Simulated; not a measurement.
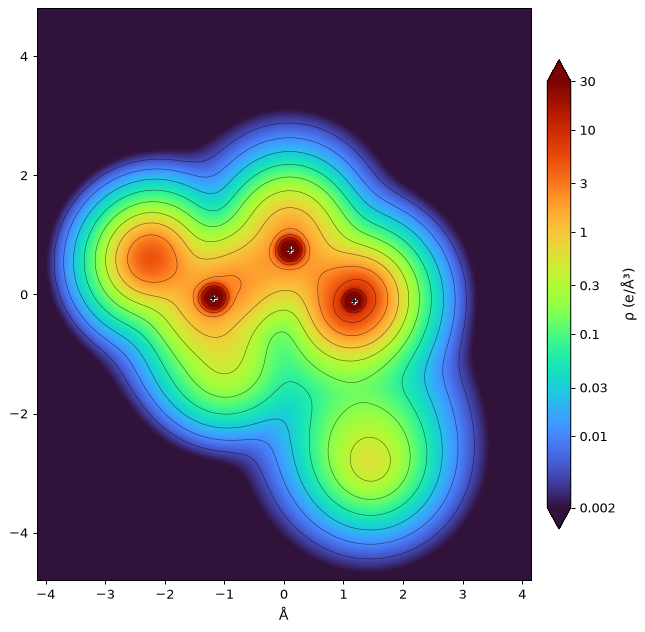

The total electron density on a plane through atoms (crosses mark nuclei in the plane).

The calculation used isolated molecule in a Gaussian basis; Kohn-Sham density functional theory, functional PBE0.

Candidates:
A. C2H4AlF3O
B. Ga2H6O2
C. Br2Cl2Hf

### Which candidate gave the map?

Candidate A: C2H4AlF3O on the plane of atoms C1, C2 and O7, which holds C and O. C–O (1.37 Å): ρ at the midpoint is about 2.2 e/Å³, with its minimum of 1.9 e/Å³ about 0.5 Å from C. C–C (1.52 Å): ρ at the midpoint is about 1.8 e/Å³.

Time and hardware: 3 timed runs behind this (inputs of 5 to 11 atoms) took 8.4 to 19 s of wall time each, on 2 threads of Arm Neoverse V1 or Arm Neoverse V2. The hosts were shared with other jobs. The program was a development build.
